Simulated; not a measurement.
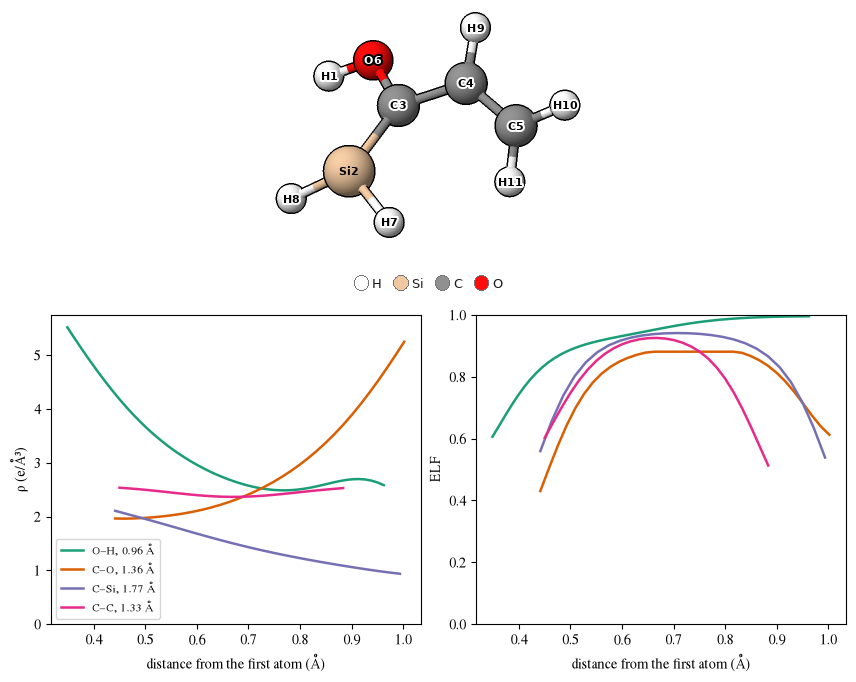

The picture shows: C$_{3}$H$_{6}$OSi. Electron density and electron localisation function along straight lines between neighbouring atoms. The curves leave out the atomic cores. The structure is drawn too.

The product side of a reaction path; geometry: PBE0-D4/def2-TZVP.

Computed with an electronic-structure code, RKS PBE0-D4/def2-TZVPP.

Input file:

```
crystal:
  periodic: [false, false, false]
  atoms:
    - {symbol: H, position_ang: [0.827121, -1.526995, 1.950174]}
    - {symbol: Si, position_ang: [1.424734, 0.816945, 0.615206]}
    - {symbol: C, position_ang: [0.128068, -0.382015, 0.584362]}
    - {symbol: C, position_ang: [-1.089865, -0.207001, -0.187293]}
    - {symbol: C, position_ang: [-1.151460, 0.277404, -1.428061]}
    - {symbol: O, position_ang: [0.007164, -1.414218, 1.459223]}
    - {symbol: H, position_ang: [1.507249, 1.706402, -0.561713]}
    - {symbol: H, position_ang: [2.708502, 0.308743, 1.162794]}
    - {symbol: H, position_ang: [-2.001574, -0.534886, 0.310149]}
    - {symbol: H, position_ang: [-2.103246, 0.406155, -1.928521]}
    - {symbol: H, position_ang: [-0.256594, 0.549464, -1.976220]}
basis:
  gaussian: {orbitals: def2-TZVPP}
hamiltonian: {xc: pbe0, dispersion: d4}
output: {orbitals: {seedname: orbitals}}
```

Command:

```sh
dft run in.yaml --threads 4 --pin off --events-out ev --progress --plain --max-ram 9574MiB
```

What can be read from the curves?

Answer. O–H (0.96 Å): ρ at the midpoint is about 3.8 e/Å³; the ELF climbs to about 1 towards the hydrogen, as it does in any bond to H; an ordinary covalent bond to hydrogen.
C–O (1.36 Å): ρ at the midpoint is about 2.3 e/Å³, with its minimum of 2 e/Å³ about 0.5 Å from C; the ELF peaks at about 0.90 between the atoms, as expected for a shared but strongly polarised pair.
C–Si (1.77 Å): ρ at the midpoint is about 1.1 e/Å³; the ELF peaks at about 0.95 between the atoms: a covalent bond.
C–C (1.33 Å): ρ at the midpoint is about 2.4 e/Å³; the ELF peaks at about 0.95 between the atoms (a multiple bond).

Timing: the PBE0-D4/def2-TZVPP run behind this (11 atoms in its input) took 3.5 s of wall time on 4 threads of Intel Xeon Platinum 8488C. The host was shared with other jobs. The program was a development build.
